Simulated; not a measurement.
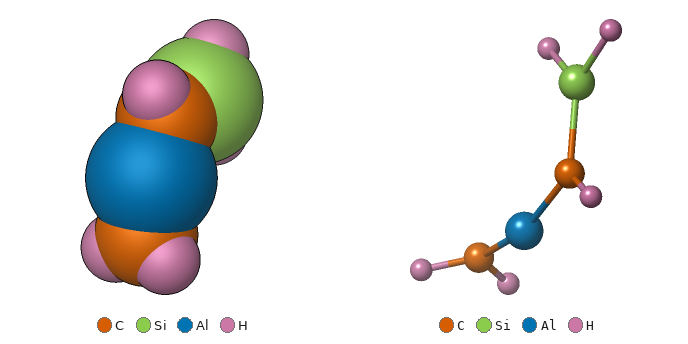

The same structure drawn twice, from different directions.

Question: Count the atoms of each element.

Answer: C₂H₅AlSi, 9 atoms: 2 carbon, 5 hydrogen, 1 aluminium and 1 silicon.

Question: How many sets of symmetry-equivalent atoms are there?

Answer: 8: 1 C, 1 Si, 1 C, 1 Al, 2 H, 1 H, 1 H, 1 H.

Question: Count the bonded pairs by element.

Answer: 3 C–H, 2 C–Al, 2 Si–H, 1 C–Si. Sticks follow a distance rule.

Question: What is the point group of this geometry?

Answer: Cs.

More results for the same structure follow; atom numbers are the same in all pictures, views and colours differ. Computed geometry: PBE0-D4/def2-TZVP optimisation. No frequency run is at hand to confirm it as a minimum.

## Geometry

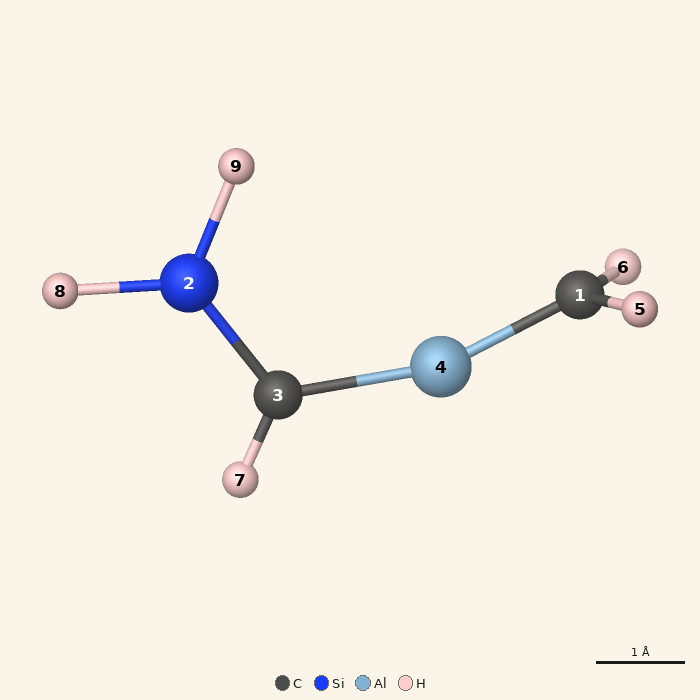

Atoms carry their numbers in the input. No frequency run is at hand to confirm it as a minimum.

Give the bond lengths.

```
  bond  length (Å)
C1–Al4       1.794
 C1–H5       1.087
 C1–H6       1.087
Si2–C3       1.705
Si2–H8       1.484
Si2–H9       1.478
C3–Al4       1.895
 C3–H7       1.087
```

## Electronic properties

No frequency run is at hand to confirm it as a minimum. Properties computed with RKS PBE0-D4/def2-TZVPP.

Question: What is the HOMO energy (Kohn–Sham orbital)?

Answer: −4.97 eV.

Question: Estimate the LUMO energy (Kohn–Sham orbital).

Answer: −2.22 eV.

Question: Estimate the dispersion correction.

Answer: −17.2 kJ/mol.

## Dipole moment

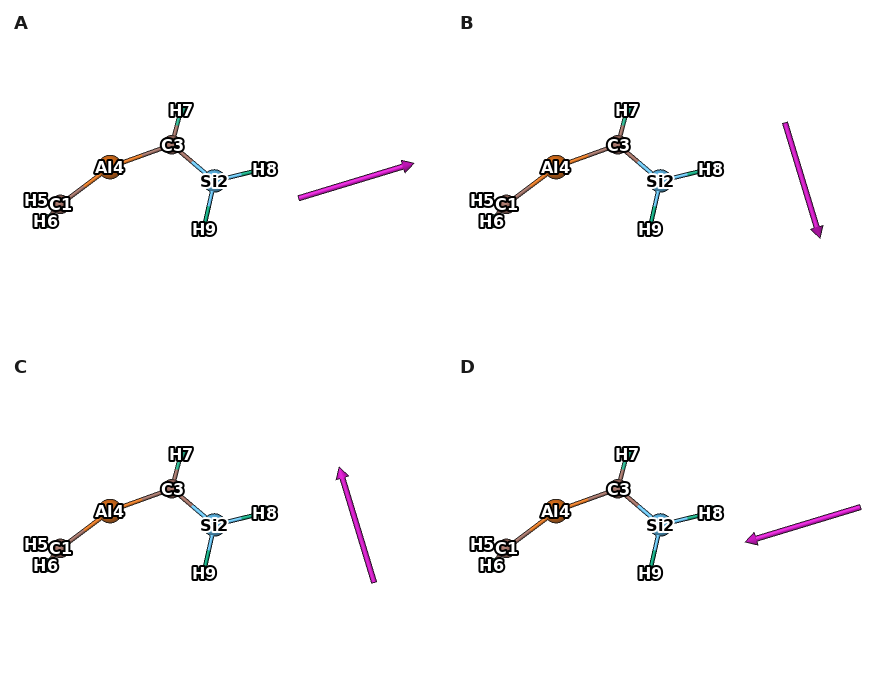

The same molecule four times, each with an arrow. No frequency run is at hand to confirm it as a minimum. Properties computed with RKS PBE0-D4/def2-TZVP.

Question: Which arrow points along the dipole moment, from the negative to the positive end?

Answer: A. The dipole moment is 4.24 D; it points from the side of H5, H6 to the side of H8 (the outermost atoms at the two ends).

## Charges

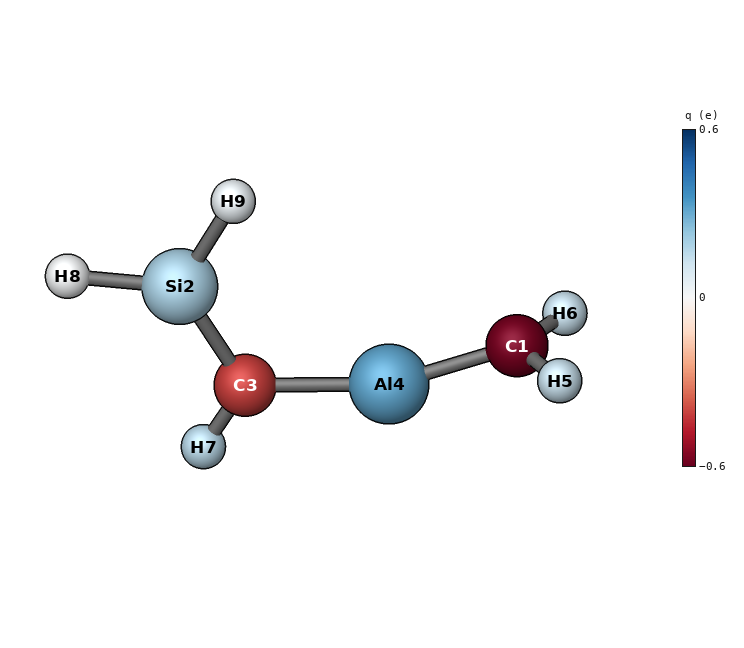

Atoms are coloured by their Mulliken charges. No frequency run is at hand to confirm it as a minimum. Properties computed with RKS PBE0-D4/def2-TZVP.

Give the Mulliken charges atom by atom.

```
atom  value (e)
  C1      −0.57
 Si2       0.19
  C3      −0.41
 Al4       0.31
  H5       0.14
  H6       0.14
  H7       0.16
  H8       0.01
  H9       0.04
```

Mulliken values depend strongly on the basis set and can even reverse the polarity of a bond.

Wall times with 9 atoms in the input: PBE0-D4/def2-TZVPP, 4.3 s; PBE0-D4/def2-TZVP, 38 s. They ran on 2 threads of Arm Neoverse V2. Launch command: `dft run in.yaml --threads 2 --pin off --events-out ev --progress --plain --max-ram 4352MiB`. The times give a sense of scale, and aren't a controlled comparison. The hosts were shared, and the program was a development build.
